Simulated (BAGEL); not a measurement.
# C2H3N (isocyanomethane): HF/STO-3G (density fitting with cc-pvqz-jkfit)

Aim: the energy change on altering one bond length of C2H3N (isocyanomethane) at HF/STO-3G (density fitting with cc-pvqz-jkfit), from 2 runs. 

The results are computed with BAGEL 1.2.2.

1 further run of the same task is left out (it didn't finish).

**1. The molecule**

C2H3N: 6 atoms, total charge 0, spin state singlet. SMILES: `[C-]#[N+]C`. Geometry: relaxed at PBE0-D4/def2-TZVP.

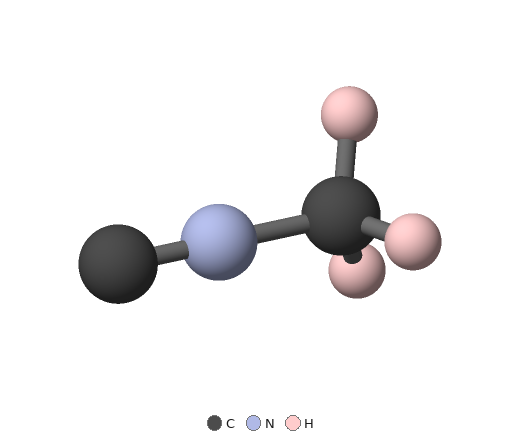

Viewed from a chosen angle; carbon dark grey, nitrogen light blue, hydrogen pink.

**2. A single-point energy at HF/STO-3G (density fitting with cc-pvqz-jkfit)**

Contents of input.json:

```json
{ "bagel" : [

{
  "title" : "molecule",
  "basis" : "sto-3g",
  "df_basis" : "cc-pvqz-jkfit",
  "angstrom" : "true",
  "geometry" : [
    { "atom" : "C", "xyz" : [    0.799440,   -1.723200,    0.884040 ] },
    { "atom" : "N", "xyz" : [    0.355210,   -0.765800,    0.392860 ] },
    { "atom" : "C", "xyz" : [   -0.182520,    0.393390,   -0.201820 ] },
    { "atom" : "H", "xyz" : [   -1.130780,    0.156250,   -0.686030 ] },
    { "atom" : "H", "xyz" : [    0.510850,    0.783150,   -0.948300 ] },
    { "atom" : "H", "xyz" : [   -0.352210,    1.156210,    0.559240 ] }
  ]
},
{
  "title" : "hf"
},
{
  "title" : "print",
  "file" : "orbitals.molden",
  "orbitals" : "true"
}

]}
```

Run with:

```console
$ BAGEL_NUM_THREADS=1 BAGEL input.json > input.out
```

Standard output:

```text
* using 1 threads per process

  ===============================================================
  ===============================================================

  *** Geometry ***

  { "atom" : "C", "xyz" : [      1.510723,     -3.256376,      1.670593 ] },
  { "atom" : "N", "xyz" : [      0.671250,     -1.447152,      0.742398 ] },
  { "atom" : "C", "xyz" : [     -0.344913,      0.743399,     -0.381385 ] },
  { "atom" : "H", "xyz" : [     -2.136865,      0.295270,     -1.296409 ] },
  { "atom" : "H", "xyz" : [      0.965367,      1.479939,     -1.792027 ] },
  { "atom" : "H", "xyz" : [     -0.665580,      2.184920,      1.056810 ] },

  Number of auxiliary basis functions:      471

  Since a DF basis is specified, we compute 2- and 3-index integrals:
    o Being stored without compression. Storage requirement is 0.001 GB

  Number of basis functions:       18
  Number of electrons      :       22

    * METHOD: MOLECULE                             0.14

  *** RHF ***

  === Nuclear Repulsion ===
    60.3515969150

      * DIIS with orbital gradients will be used.

  === RHF iteration (sto-3g) ===
      0       -130.20912702          0.01390119           0.01
      1       -130.22871460          0.00572736           0.00
      2       -130.23130975          0.00228591           0.00
      3       -130.23175134          0.00034239           0.00
      4       -130.23177534          0.00006815           0.00
      5       -130.23177630          0.00000825           0.00
      6       -130.23177631          0.00000086           0.00
      7       -130.23177631          0.00000010           0.00
      8       -130.23177631          0.00000005           0.00
      9       -130.23177631          0.00000001           0.00
    * SCF iteration converged.

    * Permanent dipole moment:
           (    0.430715,    -0.928448,     0.476312) a.u.

    * METHOD: HF                                   0.08

    * METHOD: PRINT                                0.00

  ===============================================================
```

It took 0.34 s on 1 thread of Arm Neoverse V1, shared host; peak memory 0.084 GiB.

**3. The distorted shape at the same level**

Contents of input.json:

```json
{ "bagel" : [

{
  "title" : "molecule",
  "basis" : "sto-3g",
  "df_basis" : "cc-pvqz-jkfit",
  "angstrom" : true,
  "geometry" : [
    { "atom" : "C", "xyz" : [    1.083946,   -1.652051,    1.029317 ] },
    { "atom" : "N", "xyz" : [    0.639716,   -0.694651,    0.538137 ] },
    { "atom" : "C", "xyz" : [    0.101986,    0.464539,   -0.056543 ] },
    { "atom" : "H", "xyz" : [   -1.130780,    0.156250,   -0.686030 ] },
    { "atom" : "H", "xyz" : [    0.795356,    0.854299,   -0.803023 ] },
    { "atom" : "H", "xyz" : [   -0.067704,    1.227359,    0.704517 ] }
  ]
},
{
  "title" : "hf"
},
{
  "title" : "print",
  "file" : "orbitals.molden",
  "orbitals" : true
}

]}
```

Run with:

```console
$ BAGEL_NUM_THREADS=1 BAGEL input.json > input.out
```

Standard output:

```text
* using 1 threads per process

  ===============================================================
  ===============================================================

  *** Geometry ***

  { "atom" : "C", "xyz" : [      2.048361,     -3.121924,      1.945127 ] },
  { "atom" : "N", "xyz" : [      1.208888,     -1.312700,      1.016932 ] },
  { "atom" : "C", "xyz" : [      0.192726,      0.877851,     -0.106851 ] },
  { "atom" : "H", "xyz" : [     -2.136865,      0.295270,     -1.296409 ] },
  { "atom" : "H", "xyz" : [      1.503005,      1.614391,     -1.517494 ] },
  { "atom" : "H", "xyz" : [     -0.127942,      2.319372,      1.331344 ] },

  Number of auxiliary basis functions:      471

  Since a DF basis is specified, we compute 2- and 3-index integrals:
    o Being stored without compression. Storage requirement is 0.001 GB

  Number of basis functions:       18
  Number of electrons      :       22

    * METHOD: MOLECULE                             0.14

  *** RHF ***

  === Nuclear Repulsion ===
    59.3316343111

      * DIIS with orbital gradients will be used.

  === RHF iteration (sto-3g) ===
      0       -130.14836148          0.01567557           0.00
      1       -130.17168976          0.00682390           0.00
      2       -130.17531315          0.00237140           0.00
      3       -130.17580077          0.00048696           0.00
      4       -130.17583639          0.00006800           0.00
      5       -130.17583732          0.00001127           0.00
      6       -130.17583735          0.00000252           0.00
      7       -130.17583735          0.00000112           0.00
      8       -130.17583735          0.00000047           0.00
      9       -130.17583735          0.00000013           0.00
     10       -130.17583735          0.00000004           0.00
     11       -130.17583735          0.00000001           0.00
     12       -130.17583735          0.00000000           0.00
    * SCF iteration converged.

    * Permanent dipole moment:
           (    0.420093,    -0.910865,     0.465880) a.u.

    * METHOD: HF                                   0.09

    * METHOD: PRINT                                0.00

  ===============================================================
```

Wall time 0.36 s (1 thread of Arm Neoverse V1, shared host); peak memory 0.084 GiB.

**4. Summary of results**

Level: HF/STO-3G (density fitting with cc-pvqz-jkfit).

| quantity | value |
| --- | --- |
| first shape: total energy | -130.23178 Eh |
| first shape: dipole moment | 2.87 D |
| first shape: HOMO energy | -10.43 eV |
| first shape: LUMO energy | 10.04 eV |
| first shape: HOMO–LUMO gap | 20.47 eV |
| distorted shape: total energy | -130.17584 Eh |
| distorted shape: dipole moment | 2.81 D |
| distorted shape: HOMO energy | -10.44 eV |
| distorted shape: LUMO energy | 8.99 eV |
| distorted shape: HOMO–LUMO gap | 19.43 eV |
| energy change with the C3–H4 bond stretched from 1.091 to 1.418 Å | 1.522 eV |

With the C3–H4 bond stretched from 1.091 to 1.418 Å the energy rises by 1.52 eV (35 kcal/mol). The first shape isn't relaxed at this level, so the change isn't measured from a minimum. The minimal basis adds a large error of its own.
